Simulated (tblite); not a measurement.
# BH4O (charge −1): molecular dynamics

- system: BH4O, charge −1
- method: GFN2-xTB Langevin dynamics, gas phase (tblite 0.8.0)

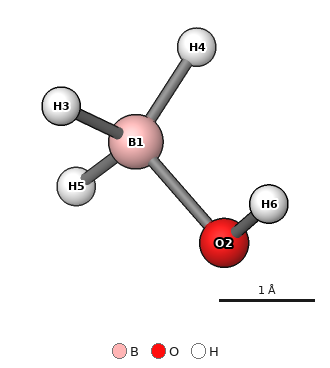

The starting structure (ball-and-stick view, seen at a tilt; atoms are numbered from 1 in the order of the input).

Input:
```
{"job": {"kind": "md", "xc": "GFN2-xTB", "basis": "xTB", "temperature": 300, "steps": 2000, "every": 50}, "charge": -1, "multiplicity": 1}
B     -0.362269    -0.032885     0.054843
O      1.086549     0.026636     0.464044
H     -0.703661     1.021675    -0.513724
H     -0.559497    -0.973763    -0.736916
H     -1.031806    -0.193667     1.059636
H      1.573805     0.153995    -0.349458
```

The first line tells a small driver script what to run in tblite; the rest is the geometry in Å.

Machine: 1 CPU thread, shared host.

Launched with:
```bash
OMP_NUM_THREADS=1 python <driver script> task.json out
```

The program's output:
```
t/fs     T/K      E/eV
    0.0   138.7   -205.31634
   25.0   143.6   -205.25163
   50.0   198.6   -205.18536
   75.0   262.5   -205.17066
  100.0   336.6   -205.17327
  125.0   224.4   -205.14736
  150.0   249.7   -205.13451
  175.0   284.0   -205.17749
  200.0   270.1   -205.17416
  225.0   184.6   -205.16844
  250.0   178.6   -205.15286
  275.0   139.9   -205.19450
  300.0   278.0   -205.20552
  325.0   219.5   -205.07380
  350.0   431.7   -205.11084
  375.0   257.7   -205.12158
  400.0   263.0   -205.13795
  425.0   190.7   -205.13791
  450.0   129.3   -205.13169
  475.0   118.5   -205.12233
  500.0   221.3   -205.14940
  525.0   235.8   -205.16063
  550.0   266.3   -205.11205
  575.0   286.8   -205.18241
  600.0   348.3   -205.20557
  625.0   321.9   -205.20479
  650.0   351.8   -205.18734
  675.0   400.4   -205.08179
  700.0   614.6   -205.25556
  725.0   299.2   -205.10036
  750.0   367.3   -205.17583
  775.0   252.5   -205.05018
  800.0   259.8   -204.93135
  825.0   350.4   -204.99000
  850.0   585.9   -205.15783
  875.0   346.7   -204.91402
  900.0   718.4   -205.16107
  925.0   382.2   -205.02902
  950.0   297.8   -205.02151
  975.0   461.9   -205.19377
 1000.0   155.7   -205.14416
```

Trajectory as extended XYZ (Å, eV, eV/Å), 31 of the 41 frames kept, from step=0 to step=40:
```
6
Properties=species:S:1:pos:R:3:forces:R:3 step=0 time_fs=0.0 energy=-205.31634 temperature=138.7
B    -0.3623   -0.0329    0.0548    0.0013   0.0059  -0.0041
O     1.0865    0.0266    0.4640   -0.0017  -0.0019   0.0029
H    -0.7037    1.0217   -0.5137   -0.0010  -0.0035   0.0007
H    -0.5595   -0.9738   -0.7369    0.0004   0.0000  -0.0006
H    -1.0318   -0.1937    1.0596   -0.0004  -0.0005   0.0029
H     1.5738    0.1540   -0.3495    0.0013   0.0000  -0.0018
6
Properties=species:S:1:pos:R:3:forces:R:3 step=1 time_fs=25.0 energy=-205.25163 temperature=143.6
B    -0.3948   -0.0902    0.0358    0.5505   1.0416  -0.1741
O     1.0671    0.0380    0.4325   -0.2223  -0.1294   0.6831
H    -0.7379    1.0478   -0.4407   -0.1478  -0.3732   0.0226
H    -0.4647   -0.9211   -0.8280   -0.3453  -0.4322  -0.3835
H    -1.0683   -0.3369    0.9930   -0.1317  -0.1429   0.2698
H     1.5339   -0.0481   -0.3847    0.2965   0.0362  -0.4180
6
Properties=species:S:1:pos:R:3:forces:R:3 step=3 time_fs=75.0 energy=-205.17066 temperature=262.5
B    -0.4900   -0.2739   -0.0591    0.1899   0.8293   1.6793
O     0.9811   -0.0739    0.4435   -0.3895   0.6285  -0.2751
H    -1.1423    0.8202   -0.1850    0.5370  -0.2948  -0.1419
H    -0.4547   -0.8876   -1.0400   -0.1493  -0.5523  -1.1711
H    -1.0726   -0.8835    0.8444    0.0873  -0.1033  -0.1831
H     1.2853    0.7828    0.1073   -0.2755  -0.5074   0.0918
6
Properties=species:S:1:pos:R:3:forces:R:3 step=4 time_fs=100.0 energy=-205.17327 temperature=336.6
B    -0.5991   -0.3251    0.0067   -0.4859  -0.2798  -0.4914
O     0.7730   -0.1648    0.4902    0.5764   0.6345  -0.4106
H    -1.2216    0.7216    0.0494   -0.0863   0.5635  -0.3277
H    -0.6468   -0.7905   -1.2484    0.0106   0.2317   0.7959
H    -1.1514   -1.0268    0.7820   -0.3783  -0.9008   0.1651
H     1.0460    0.5939   -0.0347    0.3635  -0.2490   0.2687
6
Properties=species:S:1:pos:R:3:forces:R:3 step=5 time_fs=125.0 energy=-205.14736 temperature=224.4
B    -0.7429   -0.4176   -0.0324   -0.7710  -0.7627   1.8024
O     0.6883   -0.2890    0.5206   -1.0929  -0.4348  -0.2290
H    -1.4476    0.6132    0.2177    0.4033  -0.2148  -0.0725
H    -0.8210   -0.6394   -1.2076    0.2485  -0.1210  -0.4293
H    -1.3103   -1.4051    0.6452    0.4430   0.7577  -0.6821
H     0.9424    0.4054   -0.0548    0.7692   0.7755  -0.3894
6
Properties=species:S:1:pos:R:3:forces:R:3 step=7 time_fs=175.0 energy=-205.17749 temperature=284.0
B    -0.8287   -0.5368    0.1038    0.6007  -0.0971   0.0338
O     0.5462   -0.3433    0.7610    0.1449  -0.4567   0.4905
H    -1.4928    0.4206    0.4092   -0.5575   0.2703   0.0761
H    -0.5888   -0.5054   -1.0816   -0.3548  -0.1627  -0.6125
H    -1.4137   -1.6180    0.4172    0.5489   0.5675   0.0098
H     1.0727    0.2451    0.2139   -0.3822  -0.1213   0.0023
6
Properties=species:S:1:pos:R:3:forces:R:3 step=8 time_fs=200.0 energy=-205.17416 temperature=270.1
B    -0.8229   -0.5677    0.1360   -0.2314   0.5626   0.1864
O     0.4532   -0.4281    0.9275   -0.6534  -2.6347   0.2154
H    -1.6425    0.3433    0.6041    0.2816  -0.4458  -0.6198
H    -0.6029   -0.4387   -1.0989   -0.1427   0.3041   0.3161
H    -1.3541   -1.6727    0.2758    0.3297   0.2131   0.2513
H     0.7956    0.4232    0.8968    0.4163   2.0007  -0.3492
6
Properties=species:S:1:pos:R:3:forces:R:3 step=9 time_fs=225.0 energy=-205.16844 temperature=184.6
B    -0.8012   -0.5850    0.0800    0.6496  -0.2164  -0.4967
O     0.3780   -0.4741    1.0264    0.1993   0.8881   0.4828
H    -1.6888    0.0862    0.4297   -0.9271   0.9801   0.3794
H    -0.5311   -0.2976   -1.1275    0.2054   0.1299   0.3394
H    -1.2060   -1.7098    0.0677    0.0567  -0.7006   0.0793
H     0.3864    0.4103    1.4665   -0.1839  -1.0812  -0.7843
6
Properties=species:S:1:pos:R:3:forces:R:3 step=11 time_fs=275.0 energy=-205.19450 temperature=139.9
B    -0.6613   -0.6161    0.0645    0.7940  -0.9506  -0.7045
O     0.3965   -0.6169    1.1443   -0.4675  -0.2872  -0.2401
H    -1.7439   -0.1577    0.4048    0.0959   0.3536   0.0281
H    -0.1578   -0.0470   -0.9945   -0.5487   0.0037   0.5313
H    -0.8065   -1.7985   -0.2052   -0.1938  -0.0629  -0.2031
H     0.3181    0.2809    1.4003    0.3201   0.9433   0.5884
6
Properties=species:S:1:pos:R:3:forces:R:3 step=12 time_fs=300.0 energy=-205.20552 temperature=278.0
B    -0.6491   -0.5974    0.0117    0.3652  -0.7638   0.8188
O     0.3472   -0.7409    1.1547    0.3446  -0.2257   0.0256
H    -1.6815   -0.2784    0.5572   -0.5783   0.4297  -0.3137
H    -0.1995    0.1850   -0.7855   -0.1757   0.3629  -0.4254
H    -0.7645   -1.7164   -0.4517   -0.1105  -0.0637  -0.2955
H     0.7377    0.1226    1.2175    0.1547   0.2607   0.1903
6
Properties=species:S:1:pos:R:3:forces:R:3 step=13 time_fs=325.0 energy=-205.07380 temperature=219.5
B    -0.6740   -0.6217    0.0095   -0.4527   0.1144   1.2984
O     0.2578   -0.8449    1.1885    0.1813  -0.8394  -0.1441
H    -1.8046   -0.3105    0.6815    0.5276   0.1240  -1.1615
H    -0.2131    0.2536   -0.7305   -0.3987   0.0085   0.0969
H    -0.8631   -1.6711   -0.6059    0.1040   0.1821   0.1351
H     0.8790   -0.1361    1.2991    0.0385   0.4104  -0.2247
6
Properties=species:S:1:pos:R:3:forces:R:3 step=15 time_fs=375.0 energy=-205.12158 temperature=257.7
B    -0.8252   -0.6332    0.0098   -0.9165   0.0897  -1.3542
O     0.0421   -0.9540    1.1725    0.1595   0.5696   0.0398
H    -2.0518   -0.2467    0.1943    0.7539  -0.4169   0.5733
H    -0.3831    0.3084   -0.7051    0.2458  -0.2173   0.2332
H    -0.9142   -1.6470   -0.7540    0.0490   0.2876   0.2578
H     0.8337   -0.4382    0.9861   -0.2918  -0.3126   0.2502
6
Properties=species:S:1:pos:R:3:forces:R:3 step=16 time_fs=400.0 energy=-205.13795 temperature=263.0
B    -0.8274   -0.5703   -0.1002   -1.0727  -0.4192   0.5818
O    -0.0255   -0.9612    1.1675    1.3109   0.6267  -1.4629
H    -1.9790   -0.4490    0.2731   -0.3620  -0.3171   0.2107
H    -0.6415    0.5210   -0.6029    0.9325   0.1407  -0.0883
H    -0.8224   -1.4731   -0.9654    0.3435   0.2040   0.1168
H     0.9036   -0.8624    0.8383   -1.1522  -0.2352   0.6418
6
Properties=species:S:1:pos:R:3:forces:R:3 step=17 time_fs=425.0 energy=-205.13791 temperature=190.7
B    -0.8186   -0.5562   -0.1344   -0.9391   0.6856   0.1716
O    -0.0598   -0.9484    1.0747   -0.4509  -0.0072   0.3436
H    -2.0062   -0.4645    0.1681   -0.0793  -0.1714   0.2182
H    -0.5471    0.6979   -0.4515    0.3376  -0.9728  -0.3933
H    -0.7815   -1.4427   -1.0217    0.4733   0.5792  -0.1069
H     0.8110   -1.1678    0.7876    0.6585  -0.1134  -0.2331
6
Properties=species:S:1:pos:R:3:forces:R:3 step=19 time_fs=475.0 energy=-205.12233 temperature=118.5
B    -0.9520   -0.5136   -0.2207    0.1447  -1.0239   0.1855
O    -0.1906   -1.0475    0.9903   -0.0851   0.2356  -0.1673
H    -2.0757   -0.3791    0.1327   -0.5594   0.3934   0.2977
H    -0.4644    0.5807   -0.6006   -0.0634  -0.6375  -0.2924
H    -1.0697   -1.5275   -1.0971    0.6098   1.0312   0.1176
H     0.7434   -1.0362    0.7794   -0.0467   0.0011  -0.1411
6
Properties=species:S:1:pos:R:3:forces:R:3 step=20 time_fs=500.0 energy=-205.14940 temperature=221.3
B    -1.0117   -0.5474   -0.2138   -0.9738  -0.0964   1.2390
O    -0.2493   -1.1162    0.9564    1.0635  -0.4029   0.0200
H    -2.1582   -0.1807    0.1705    0.5326   0.2378   0.1268
H    -0.3785    0.3390   -0.6740    0.2521   0.6800  -0.6353
H    -1.2460   -1.4433   -0.9308    0.0322  -0.7786  -1.2860
H     0.5787   -1.4529    0.5467   -0.9066   0.3601   0.5356
6
Properties=species:S:1:pos:R:3:forces:R:3 step=21 time_fs=525.0 energy=-205.16063 temperature=235.8
B    -0.9542   -0.5570   -0.2450    0.6620   0.1404  -0.6802
O    -0.2457   -1.1523    0.9241   -0.0551  -0.7154  -0.2211
H    -1.8287    0.1914    0.0785   -0.1888   0.1167   0.2835
H    -0.0115    0.1598   -0.8480   -0.7924  -0.5119  -0.2040
H    -1.4839   -1.4772   -1.0378    0.5895   0.6058   0.4016
H     0.3184   -1.8127    0.4974   -0.2153   0.3644   0.4202
6
Properties=species:S:1:pos:R:3:forces:R:3 step=23 time_fs=575.0 energy=-205.18241 temperature=286.8
B    -0.9810   -0.4317   -0.2916   -0.3851   0.1458  -0.8022
O    -0.4166   -1.2057    0.8775    0.3471  -0.2332  -0.8425
H    -1.1684    0.7676   -0.1229    0.4388  -0.1255   0.3975
H    -0.2894   -0.5598   -1.4079   -0.1538  -0.0177   0.7855
H    -2.1004   -0.8795   -0.5503   -0.1644  -0.2274  -0.1540
H    -0.2180   -2.0363    0.4165   -0.0827   0.4580   0.6158
6
Properties=species:S:1:pos:R:3:forces:R:3 step=24 time_fs=600.0 energy=-205.20557 temperature=348.3
B    -0.9952   -0.3401   -0.3095   -0.4262   0.2838  -0.4709
O    -0.5423   -1.1925    0.8102   -0.2319  -0.2714   0.4089
H    -0.8595    0.8288    0.0500   -0.0049  -0.1868  -0.1983
H    -0.3871   -0.6030   -1.3231    0.8158   0.1369  -0.3984
H    -2.1762   -0.5194   -0.7555   -0.1557  -0.0394   0.7669
H    -0.7499   -2.1044    0.6007    0.0029   0.0768  -0.1081
6
Properties=species:S:1:pos:R:3:forces:R:3 step=25 time_fs=625.0 energy=-205.20479 temperature=321.9
B    -1.0262   -0.2758   -0.3773    0.2910  -1.6548  -0.5191
O    -0.6852   -1.2641    0.7614   -0.1152   1.0387   0.1047
H    -0.4777    0.7307   -0.1060    0.1181   0.5847  -0.0163
H    -0.5457   -0.8096   -1.4921   -0.1662   0.4989   0.5529
H    -2.2431   -0.1568   -0.5872    0.1040   0.0318   0.2753
H    -0.8090   -2.1481    0.4567   -0.2316  -0.4993  -0.3977
6
Properties=species:S:1:pos:R:3:forces:R:3 step=27 time_fs=675.0 energy=-205.08179 temperature=400.4
B    -0.8419   -0.3214   -0.5964    0.0983  -0.6157   0.3547
O    -0.8514   -1.2269    0.6022   -1.2888  -1.1885   1.1814
H     0.0108    0.5483   -0.3571   -0.5538   0.1027  -0.0238
H    -0.3786   -0.9954   -1.5302   -0.3764   0.1441  -0.3803
H    -2.0239    0.0387   -0.7502    0.4110   0.3647  -0.4190
H    -1.7217   -1.7263    0.7511    1.7096   1.1927  -0.7129
6
Properties=species:S:1:pos:R:3:forces:R:3 step=28 time_fs=700.0 energy=-205.25556 temperature=614.6
B    -0.6739   -0.3543   -0.7407    0.0205   0.1446   0.2654
O    -0.8051   -1.1660    0.5502   -0.2824   0.3027  -0.3626
H     0.2137    0.4757   -0.5763   -0.2708   0.1188   0.0679
H    -0.2976   -1.0859   -1.6429   -0.1877  -0.1888  -0.2984
H    -1.8031    0.1981   -1.0629    0.6428  -0.2472   0.1902
H    -1.6650   -1.5697    0.4376    0.0775  -0.1301   0.1375
6
Properties=species:S:1:pos:R:3:forces:R:3 step=29 time_fs=725.0 energy=-205.10036 temperature=299.2
B    -0.5692   -0.4264   -0.8716    1.0828   0.4212  -0.4132
O    -0.7572   -1.1239    0.4165    1.1117   0.7543   0.5583
H     0.3769    0.3224   -0.7709    0.6012  -0.0645  -0.0846
H    -0.4229   -1.2047   -1.8831    0.0358   0.0927   0.4339
H    -1.4655    0.2977   -1.0973   -1.3206   0.5316  -0.3778
H    -1.3455   -1.7441    0.0860   -1.5108  -1.7354  -0.1166
6
Properties=species:S:1:pos:R:3:forces:R:3 step=31 time_fs=775.0 energy=-205.05018 temperature=252.5
B    -0.4062   -0.4163   -1.0945    0.5580  -0.4784  -0.7504
O    -0.6360   -1.1119    0.1923   -1.7698   0.9876   1.3727
H     0.8342   -0.0098   -1.2090   -0.8289  -0.5849   0.0820
H    -0.7032   -1.3590   -1.9453    0.3594   0.9276  -0.1619
H    -1.0945    0.5932   -1.2715   -0.1582  -0.1851   0.0490
H    -1.5492   -0.8154    0.5022    1.8394  -0.6668  -0.5915
6
Properties=species:S:1:pos:R:3:forces:R:3 step=32 time_fs=800.0 energy=-204.93135 temperature=259.8
B    -0.3162   -0.4950   -1.1677   -1.9446   1.0457   1.5631
O    -0.6969   -1.0884    0.1982   -0.2910  -0.2782   0.6573
H     0.7984   -0.2719   -1.1457    2.0303  -0.2428  -0.3633
H    -0.7380   -1.2583   -2.0126   -0.0174   0.4069  -0.3076
H    -0.7990    0.7359   -1.0762   -0.2992  -0.6871  -0.8472
H    -1.3384   -0.5434    0.6850    0.5219  -0.2445  -0.7024
6
Properties=species:S:1:pos:R:3:forces:R:3 step=33 time_fs=825.0 energy=-204.99000 temperature=350.4
B    -0.2531   -0.5500   -1.1780    1.2613   0.7852   1.7761
O    -0.7838   -1.0256    0.1814    0.3800  -2.7374  -1.8380
H     1.1060   -0.6535   -1.0693   -0.9839  -0.1669  -0.4835
H    -0.7082   -1.1216   -2.1238   -0.0234  -0.1861  -0.0079
H    -0.4347    0.6587   -1.1667   -0.1789   0.2139  -0.5559
H    -1.0376   -0.3586    0.7490   -0.4551   2.0913   1.1091
6
Properties=species:S:1:pos:R:3:forces:R:3 step=35 time_fs=875.0 energy=-204.91402 temperature=346.7
B    -0.1090   -0.7470   -1.2768   -0.2106  -1.1574  -0.2173
O    -0.9385   -0.8706    0.0569    2.9493   1.3615   0.2802
H     0.8068   -1.6180   -1.0899   -0.0397   0.4448  -0.4586
H    -0.8479   -1.1411   -2.1606    0.0693   0.0921  -0.1083
H     0.4463    0.3452   -1.6790   -0.5107  -0.3806   0.8315
H    -0.0882   -0.7054    0.5780   -2.2576  -0.3605  -0.3275
6
Properties=species:S:1:pos:R:3:forces:R:3 step=36 time_fs=900.0 energy=-205.16107 temperature=718.4
B    -0.0776   -0.9928   -1.2367    0.3907   0.3645  -2.0911
O    -0.8861   -0.7523   -0.0557   -0.1386  -0.5163   0.3516
H     0.6110   -2.0666   -1.3891   -0.4324   0.1529   0.6777
H    -0.8045   -0.9412   -2.2603    0.0454  -0.0364   0.3685
H     0.7595   -0.0667   -1.3873    0.1065  -0.0098   0.1010
H    -0.2572   -0.9593    0.6231    0.0284   0.0450   0.5922
6
Properties=species:S:1:pos:R:3:forces:R:3 step=37 time_fs=925.0 energy=-205.02902 temperature=382.2
B    -0.0464   -1.1166   -1.3114   -0.0606   1.3939  -0.1405
O    -0.8245   -0.6426   -0.0580   -1.2642  -0.3595  -2.2272
H     0.0881   -2.2911   -1.5161    0.3872  -0.5831   0.7701
H    -0.7262   -0.7956   -2.3010    0.0455   0.4162   0.2939
H     1.0814   -0.4604   -1.3695   -0.5388  -0.6175   0.0461
H    -0.3783   -0.6288    0.7495    1.4309  -0.2500   1.2576
6
Properties=species:S:1:pos:R:3:forces:R:3 step=39 time_fs=975.0 energy=-205.19377 temperature=461.9
B    -0.0452   -1.2528   -1.1487   -0.7396   0.8540  -0.2249
O    -0.6163   -0.4606    0.0168   -0.0800  -0.0406   0.2720
H    -0.5758   -2.3808   -1.1294    0.6446  -0.0321  -0.0435
H    -0.4776   -0.6591   -2.1963    0.3713  -0.3171   0.4935
H     1.2015   -1.1514   -1.1057   -0.3063  -0.5614  -0.1042
H    -0.5756   -1.0077    0.8113    0.1100   0.0972  -0.3927
6
Properties=species:S:1:pos:R:3:forces:R:3 step=40 time_fs=1000.0 energy=-205.14416 temperature=155.7
B    -0.0468   -1.3274   -1.0483    0.1061   1.0213   0.2079
O    -0.5032   -0.4559    0.1395   -0.0179   1.1297  -2.0165
H    -0.7480   -2.3279   -1.2464    0.2818  -0.1220   0.4160
H    -0.1717   -0.6173   -2.0034   -0.0028   0.2509  -0.5476
H     1.1669   -1.5014   -0.8684   -0.1057  -0.6434  -0.1214
H    -0.5935   -1.0736    0.8026   -0.2615  -1.6365   2.0616
```

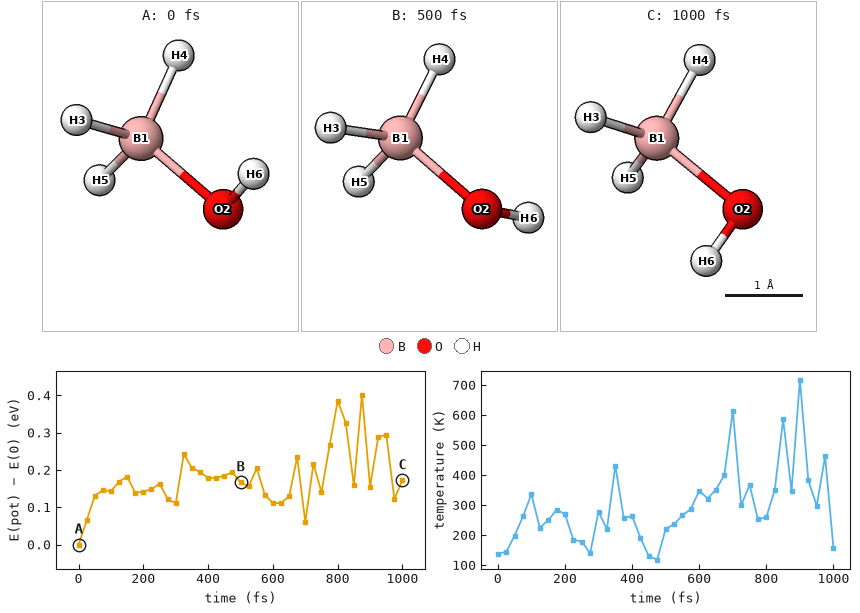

Frames of the molecular dynamics (ball-and-stick, seen at a tilt) above the curves, on which the letters mark them. The trajectory kept here has 41 frames over 1000 fs. The temperature starts at 139 K, ranges from 118 to 718 K and averages 358 K over the second half. The potential energy ends 0.172 eV above its first value. After an unweighted best fit of the last frame on the first, the root-mean-square displacement is 0.42 Å, and H6 has moved furthest (0.72 Å).

Key numbers:

| quantity | value |
| --- | --- |
| outcome | finished |
| mean temperature over the second half | 358 K |
| trajectory | 41 frames kept, 1000 fs |
| wall time | 7.3 s |
| peak memory | 0.18 GiB |

Hardware: one thread of AMD EPYC. The machine was shared with other jobs.
